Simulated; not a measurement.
# PbO: crystal structure

PbO, orthorhombic, space group Pmma (No. 51), with a = 4.256 Å, b = 3.057 Å and c = 4.997 Å. Cell and atoms were relaxed with LDA.

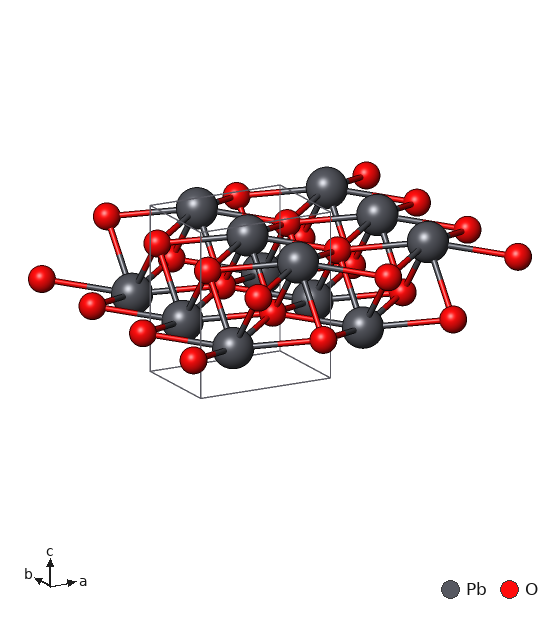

The frame is the conventional cell. Atoms beyond the cell are drawn where they complete the neighbours of those inside.

Each Pb has six O neighbours, two at 2.46 Å and four at 2.64 Å. Each O is bound to six Pb. The bonds drawn link the atoms into layers; none run from one layer to the next.

With 2 formula units in a cell of 65.0 Å³ the density is 11.40 g/cm³. The structure was constructed for the calculation and doesn't come from an experiment.

The run (cell relaxation, LDA, PbO, 4 atoms, k-mesh 10×14×8, cutoff 420 eV) took 45 s on 4 threads of Arm Neoverse V2, shared host.
